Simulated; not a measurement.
# CH$_{5}$BO$_{2}$Si (SMILES O[SiH]1BCO1): what the fields show

```json
{"atom": "O", "x (Å)": "-2.0814", "y (Å)": "0.7205", "z (Å)": "-0.3168"}
{"atom": "Si", "x (Å)": "-0.6413", "y (Å)": "0.0291", "z (Å)": "-0.7641"}
{"atom": "B", "x (Å)": "0.2152", "y (Å)": "-1.1299", "z (Å)": "0.6402"}
{"atom": "C", "x (Å)": "1.2465", "y (Å)": "0.0664", "z (Å)": "0.6633"}
{"atom": "O", "x (Å)": "0.7424", "y (Å)": "0.9265", "z (Å)": "-0.3975"}
{"atom": "H", "x (Å)": "-2.4610", "y (Å)": "1.3640", "z (Å)": "-0.9274"}
{"atom": "H", "x (Å)": "-0.6943", "y (Å)": "-0.2590", "z (Å)": "-2.2304"}
{"atom": "H", "x (Å)": "0.2021", "y (Å)": "-2.1468", "z (Å)": "1.2625"}
{"atom": "H", "x (Å)": "2.2856", "y (Å)": "-0.2308", "z (Å)": "0.4504"}
{"atom": "H", "x (Å)": "1.2695", "y (Å)": "0.6088", "z (Å)": "1.6227"}
```

The calculation used RKS PBE0-D4/6-31G*.

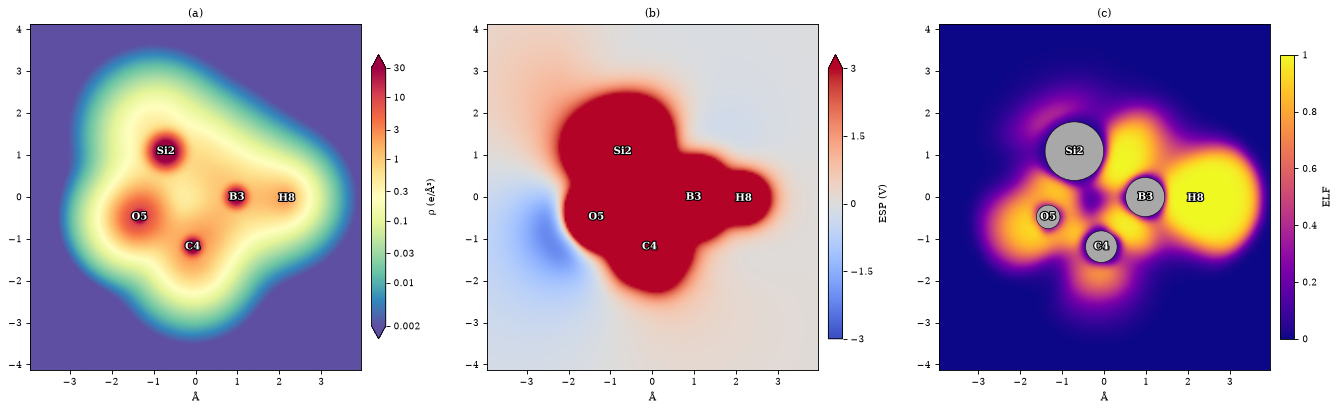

Figure 1. (a) electron density; (b) molecular electrostatic potential; (c) ELF on the plane of atoms Si2, B3 and C4. Grey discs cover the atomic cores in the ELF map.

**What does the map show?**

The plane passes through Si, B, C, O and H nuclei. C–O (1.46 Å): ρ is about 1.9 e/Å³ halfway, with its minimum of 1.6 e/Å³ about 0.5 Å from C; the ELF peaks at about 0.85 between the atoms; a polar covalent bond. C–B (1.58 Å): ρ is about 1.4 e/Å³ halfway; the ELF peaks at about 0.95 between the atoms (a covalent bond). Si–B (2.01 Å): ρ at the midpoint is about 0.77 e/Å³; the ELF peaks at about 0.95 between the atoms; a shared electron pair. B–H (1.19 Å): the density is about 1.2 e/Å³ at the midpoint; the ELF climbs to about 1 towards the hydrogen, as it does in any bond to H: a covalent bond by its length. The ELF also peaks beside O5, away from the bonds: lone-pair regions. In this plane, outside the dense part of the molecule, the potential is most negative (−2.1 V) near O5.

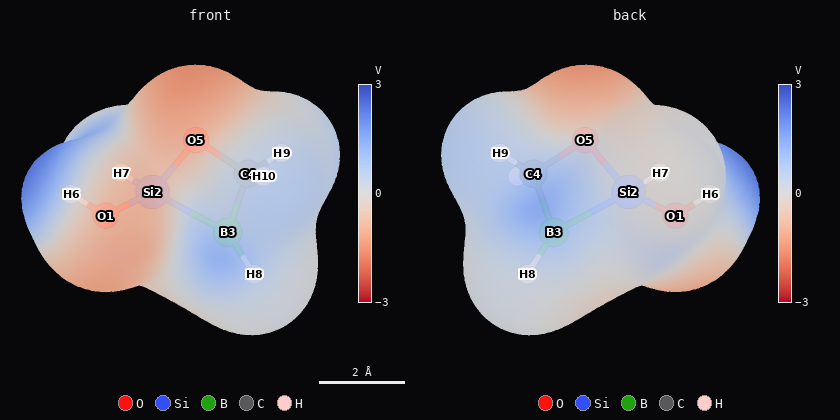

Figure 2. The electrostatic potential painted on the density surface at 0.001 e/bohr³, seen from the front and from behind; red is negative and blue positive.

**Describe the electrostatic potential map.**

The most negative region (about −1.5 V) lies over O5, the most positive (about +2.2 V) over H6. O5 is a likely acceptor of a hydrogen bond.

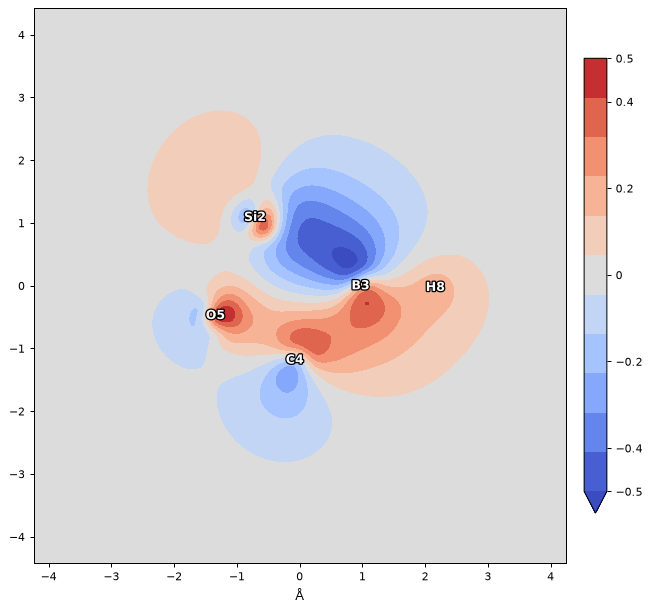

Figure 3. One frontier orbital on the plane of atoms Si2, B3 and C4 (values in Å⁻³ᐟ²; the overall sign is arbitrary).

**Which orbital is it: HOMO or LUMO?**

The HOMO, at −7.49 eV. By Hirshfeld shares it lies mainly on B3 (about 30 %), Si2 (about 25 %), O5 (about 10 %), C4 (about 10 %) and H7 (about 10 %).

Time and hardware: the PBE0-D4/6-31G* relaxation behind this (10 atoms in its input) took 29 s of wall time on one thread of AMD EPYC 9R45 (Zen 5), with a peak memory of 0.19 GiB. The command was `dft run input.yaml --threads 1 --pin off --max-ram 2048MiB --backend cpu --events-out ev --progress --plain --runs-dir out`. The host was shared with other jobs. The program was a development build.
